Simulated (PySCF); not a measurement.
## Geometry relaxation, with input and output: CH$_{7}$NOSi

The run: geometry relaxation of CH$_{7}$NOSi, SMILES NC[SiH2]O. Method and program: PBE0-D3(BJ)/def2-SVP geometry optimisation, gas phase (PySCF 2.14.0).

It belongs to a series of runs on one base structure; here: H on Si replaced by CH2NH2.

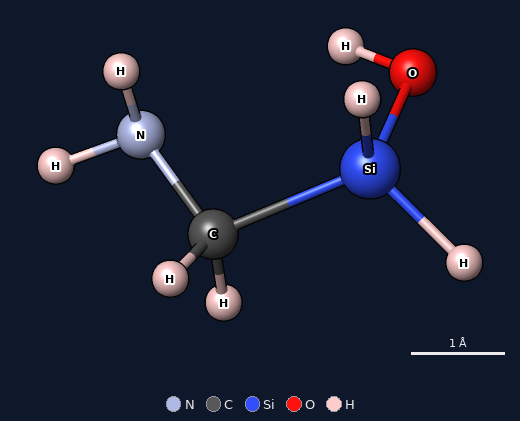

*The starting structure (ball-and-stick view, seen at a tilt).*

Bond lengths as drawn: C–H 1.09 Å, C–N 1.44 Å, C–Si 1.90 Å, H–N 1.00 to 1.04 Å, H–O 0.98 Å, H–Si 1.45 to 1.49 Å and O–Si 1.64 Å.

### Input file
```
{"job": {"xc": "PBE0", "basis": "def2-SVP", "d3": "d3bj", "grid": 1, "shake": 0.01, "kind": "geom"}, "charge": 0, "multiplicity": 1}
N     -1.156290     0.848790     0.010270
C     -0.735620    -0.521060    -0.111050
Si     1.159260    -0.529320    -0.033080
O      1.743590     0.744200    -0.888800
H     -0.967360     1.217000     0.925040
H     -2.187590     0.942340    -0.114690
H     -1.173120    -1.176100     0.645640
H     -1.050320    -0.877000    -1.086660
H      1.734640    -1.723120    -0.616180
H      1.598680    -0.378930     1.382600
H      1.072240     1.427350    -1.088830
```

The first line tells a small driver script what to run in PySCF; the rest is the geometry in Å.

Run on 1 CPU thread, shared host.

Command:
```bash
OMP_NUM_THREADS=1 python <driver script> task.json out
```

### Log
```
step   0  E = -461.27920971  max force = 0.026056
step   1  E = -461.28397891  max force = 0.003158
step   2  E = -461.28418096  max force = 0.000804
step   3  E = -461.28429802  max force = 0.001809
step   4  E = -461.28434954  max force = 0.001209
step   5  E = -461.28437344  max force = 0.000950
step   6  E = -461.28438883  max force = 0.000488
step   7  E = -461.28439903  max force = 0.000509
step   8  E = -461.28440513  max force = 0.000293
optimisation converged
```

### Trajectory as extended XYZ (Å, eV, eV/Å), 9 frames, from step=0 to step=8
```
11
Properties=species:S:1:pos:R:3:forces:R:3 step=0 energy=-12552.04664
N    -1.1563    0.8488    0.0103   -1.3398   0.8165  -0.7325
C    -0.7356   -0.5211   -0.1110    0.5284   0.1573   0.2883
Si    1.1593   -0.5293   -0.0331   -0.3551   0.1912   0.4205
O     1.7436    0.7442   -0.8888   -0.3262   1.1675  -0.7122
H    -0.9674    1.2170    0.9250    0.1639   0.2091   0.6523
H    -2.1876    0.9423   -0.1147    1.0015  -0.0612   0.0646
H    -1.1731   -1.1761    0.6456   -0.1607  -0.6048   0.2683
H    -1.0503   -0.8770   -1.0867   -0.0838  -0.3792  -0.5264
H     1.7346   -1.7231   -0.6162    0.2800  -0.8586  -0.1958
H     1.5987   -0.3789    1.3826   -0.0491  -0.1339   0.2302
H     1.0722    1.4273   -1.0888    0.3409  -0.5039   0.2428
11
Properties=species:S:1:pos:R:3:forces:R:3 step=1 energy=-12552.17641
N    -1.1083    0.8849   -0.0131    0.0138   0.0678  -0.0030
C    -0.7034   -0.5164   -0.1167   -0.0679   0.0130   0.1310
Si    1.1878   -0.5332   -0.0192   -0.0236   0.0776  -0.0505
O     1.6371    0.8029   -0.9025   -0.1331   0.1624  -0.0966
H    -0.9351    1.2433    0.9261   -0.0218  -0.0322  -0.0196
H    -2.1074    0.9988   -0.1778    0.0428   0.0068  -0.0372
H    -1.1695   -1.1939    0.6267   -0.0357  -0.0539  -0.0390
H    -0.9934   -0.8868   -1.1151    0.0280  -0.0364   0.0230
H     1.7772   -1.7736   -0.5916    0.0311  -0.0598  -0.0139
H     1.6131   -0.4107    1.4111    0.0160  -0.0240   0.0313
H     0.8402    1.3589   -1.0040    0.1504  -0.1214   0.0744
11
Properties=species:S:1:pos:R:3:forces:R:3 step=2 energy=-12552.18191
N    -1.1026    0.8855   -0.0185    0.0276   0.0012   0.0316
C    -0.7046   -0.5198   -0.1042   -0.0176   0.0108   0.0414
Si    1.1893   -0.5324   -0.0224    0.0160   0.0200  -0.0138
O     1.6249    0.8098   -0.9055    0.0295  -0.0134  -0.0268
H    -0.9445    1.2474    0.9212   -0.0278  -0.0106   0.0084
H    -2.0959    1.0074   -0.2055    0.0036   0.0063  -0.0364
H    -1.1767   -1.1987    0.6351   -0.0176   0.0185  -0.0143
H    -0.9873   -0.8968   -1.1016    0.0077  -0.0291  -0.0039
H     1.7758   -1.7741   -0.6043    0.0076   0.0036  -0.0030
H     1.6316   -0.4179    1.4055    0.0075  -0.0183  -0.0002
H     0.8282    1.3639   -0.9761   -0.0365   0.0110   0.0171
11
Properties=species:S:1:pos:R:3:forces:R:3 step=3 energy=-12552.18510
N    -1.0965    0.8862   -0.0180    0.0200  -0.0140   0.0373
C    -0.7026   -0.5212   -0.0906    0.0130  -0.0090  -0.0316
Si    1.1946   -0.5317   -0.0238    0.0253  -0.0141   0.0108
O     1.6106    0.8152   -0.9101    0.0750  -0.0737   0.0164
H    -0.9713    1.2454    0.9274   -0.0239  -0.0008   0.0100
H    -2.0804    1.0161   -0.2441   -0.0044  -0.0005  -0.0279
H    -1.1867   -1.1974    0.6427    0.0100   0.0364   0.0117
H    -0.9747   -0.9045   -1.0890   -0.0144  -0.0028  -0.0069
H     1.7781   -1.7702   -0.6192   -0.0084   0.0256   0.0001
H     1.6582   -0.4281    1.3990    0.0008  -0.0044  -0.0141
H     0.8090    1.3645   -0.9504   -0.0930   0.0572  -0.0057
11
Properties=species:S:1:pos:R:3:forces:R:3 step=4 energy=-12552.18650
N    -1.0921    0.8857   -0.0163    0.0064  -0.0015   0.0291
C    -0.6985   -0.5220   -0.0820    0.0136  -0.0243  -0.0622
Si    1.2003   -0.5315   -0.0237    0.0195  -0.0126   0.0098
O     1.5985    0.8204   -0.9099    0.0481  -0.0438   0.0275
H    -0.9993    1.2410    0.9342   -0.0155   0.0022   0.0051
H    -2.0666    1.0194   -0.2781   -0.0027  -0.0023  -0.0159
H    -1.1901   -1.1942    0.6490    0.0192   0.0251   0.0235
H    -0.9657   -0.9079   -1.0811   -0.0199   0.0054   0.0022
H     1.7815   -1.7643   -0.6323   -0.0095   0.0173  -0.0018
H     1.6797   -0.4366    1.3941   -0.0030   0.0013  -0.0085
H     0.7904    1.3643   -0.9301   -0.0561   0.0333  -0.0088
11
Properties=species:S:1:pos:R:3:forces:R:3 step=5 energy=-12552.18715
N    -1.0912    0.8843   -0.0151    0.0027   0.0077   0.0100
C    -0.6947   -0.5230   -0.0794    0.0040  -0.0194  -0.0488
Si    1.2050   -0.5308   -0.0237    0.0041  -0.0016   0.0058
O     1.5934    0.8266   -0.9045    0.0083  -0.0003   0.0208
H    -1.0209    1.2366    0.9384   -0.0062  -0.0016   0.0002
H    -2.0592    1.0182   -0.3001    0.0010  -0.0026  -0.0060
H    -1.1866   -1.1920    0.6536    0.0168   0.0076   0.0199
H    -0.9630   -0.9099   -1.0779   -0.0153   0.0027   0.0085
H     1.7857   -1.7582   -0.6420   -0.0044   0.0039  -0.0043
H     1.6905   -0.4426    1.3919   -0.0035  -0.0007  -0.0003
H     0.7794    1.3650   -0.9173   -0.0075   0.0044  -0.0060
11
Properties=species:S:1:pos:R:3:forces:R:3 step=6 energy=-12552.18757
N    -1.0916    0.8818   -0.0163   -0.0016   0.0109  -0.0067
C    -0.6915   -0.5250   -0.0799   -0.0044  -0.0074  -0.0216
Si    1.2085   -0.5290   -0.0240   -0.0044   0.0094  -0.0003
O     1.5913    0.8361   -0.8945   -0.0168   0.0251   0.0101
H    -1.0368    1.2319    0.9389   -0.0002  -0.0034  -0.0010
H    -2.0551    1.0143   -0.3167    0.0020  -0.0008   0.0025
H    -1.1791   -1.1913    0.6582    0.0067  -0.0035   0.0098
H    -0.9643   -0.9138   -1.0761   -0.0058  -0.0049   0.0094
H     1.7906   -1.7506   -0.6514    0.0026  -0.0039  -0.0060
H     1.6941   -0.4488    1.3915   -0.0020  -0.0053   0.0054
H     0.7721    1.3687   -0.9058    0.0239  -0.0162  -0.0017
11
Properties=species:S:1:pos:R:3:forces:R:3 step=7 energy=-12552.18785
N    -1.0935    0.8788   -0.0195   -0.0005   0.0052  -0.0160
C    -0.6894   -0.5275   -0.0818   -0.0055   0.0068   0.0043
Si    1.2111   -0.5263   -0.0247   -0.0074   0.0095  -0.0005
O     1.5918    0.8473   -0.8822   -0.0218   0.0257   0.0028
H    -1.0477    1.2280    0.9364    0.0030  -0.0034  -0.0002
H    -2.0547    1.0089   -0.3281    0.0004  -0.0003   0.0061
H    -1.1709   -1.1917    0.6621   -0.0019  -0.0066  -0.0006
H    -0.9671   -0.9198   -1.0750    0.0024  -0.0087   0.0048
H     1.7966   -1.7418   -0.6606    0.0052  -0.0041  -0.0056
H     1.6932   -0.4559    1.3925   -0.0002  -0.0080   0.0053
H     0.7687    1.3743   -0.8953    0.0262  -0.0160  -0.0004
11
Properties=species:S:1:pos:R:3:forces:R:3 step=8 energy=-12552.18801
N    -1.0954    0.8759   -0.0239   -0.0025  -0.0020  -0.0146
C    -0.6881   -0.5299   -0.0837   -0.0030   0.0116   0.0151
Si    1.2126   -0.5235   -0.0250   -0.0022   0.0053  -0.0002
O     1.5920    0.8581   -0.8702   -0.0093   0.0108   0.0014
H    -1.0532    1.2256    0.9319    0.0032  -0.0010   0.0011
H    -2.0561    1.0034   -0.3351   -0.0018   0.0000   0.0061
H    -1.1649   -1.1928    0.6646   -0.0067  -0.0029  -0.0057
H    -0.9684   -0.9265   -1.0741    0.0065  -0.0074  -0.0006
H     1.8027   -1.7329   -0.6688    0.0039  -0.0005  -0.0037
H     1.6909   -0.4634    1.3942    0.0016  -0.0068   0.0018
H     0.7662    1.3802   -0.8862    0.0104  -0.0071  -0.0006
```

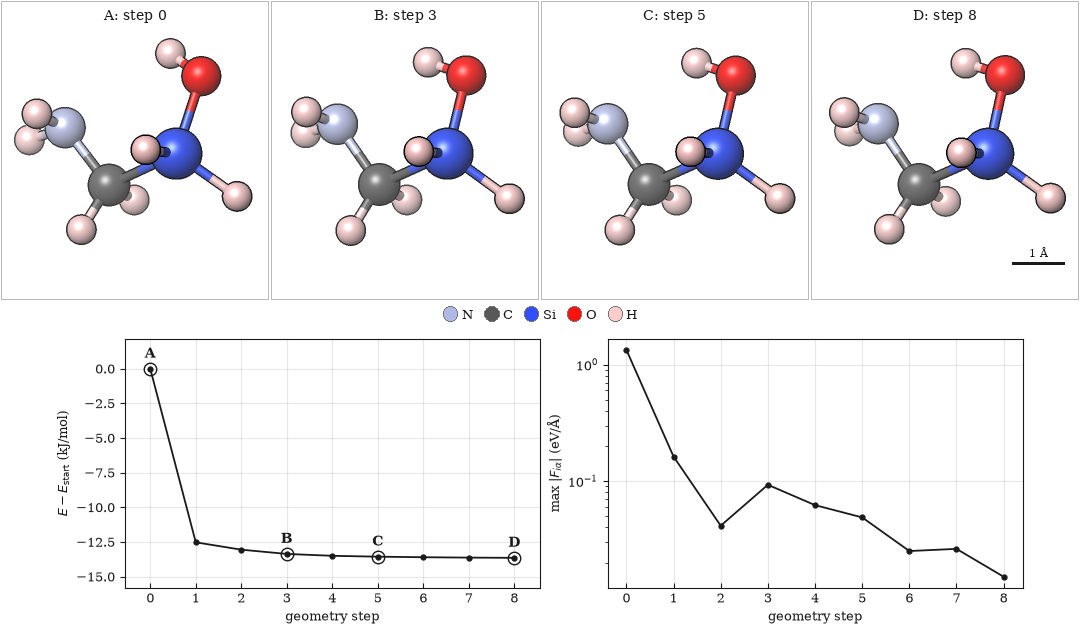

*Frames of the relaxation (ball-and-stick view, seen at a tilt) above the curves, on which the letters mark them (steps are counted from 0).*

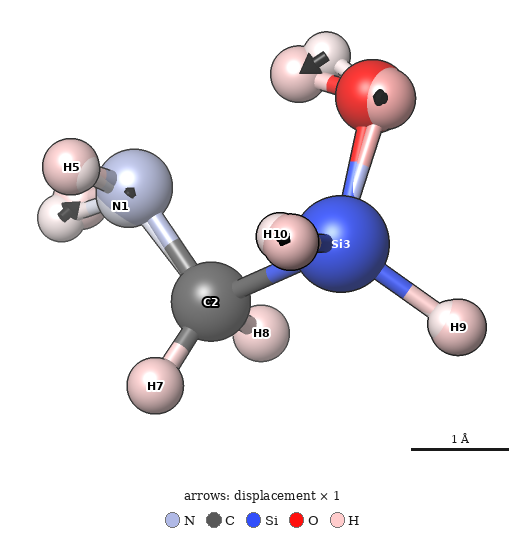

*Start (faint) and end (solid) with the displacements as black arrows, at true length (ball-and-stick view, seen at a tilt). The two geometries are laid on each other by the best rigid fit.*

The atom that moves furthest after the best rigid fit is H11 (0.35 Å). By element the largest moves are H 0.35 Å, O 0.16 Å, N 0.10 Å, C 0.06 Å, Si 0.05 Å. Distances before and after: Si3–H9 1.448 → 1.492 Å, N1–C2 1.438 → 1.465 Å, N1–H6 1.043 → 1.018 Å, Si3–O4 1.642 → 1.663 Å. Among the angles that change: Si3–O4–H11 113.8° → 105.0°, C2–Si3–O4 109.3° → 102.4°, O4–Si3–H9 106.8° → 111.3°. Over 8 geometry steps the energy falls by 13.6 kJ/mol. The largest force component goes from 1.3 to 0.015 eV/Å. (Atoms are counted from 1 in the order of the input.)

### Results in brief

| quantity | value |
| --- | --- |
| outcome | converged |
| total energy | −461.284405 hartree |
| dipole moment | 3.45 D |
| point group | C1 |
| wall time | 27 s |
| peak memory | 0.4 GiB |

Hardware used: one thread of Arm Neoverse V1. The machine was shared with other jobs.
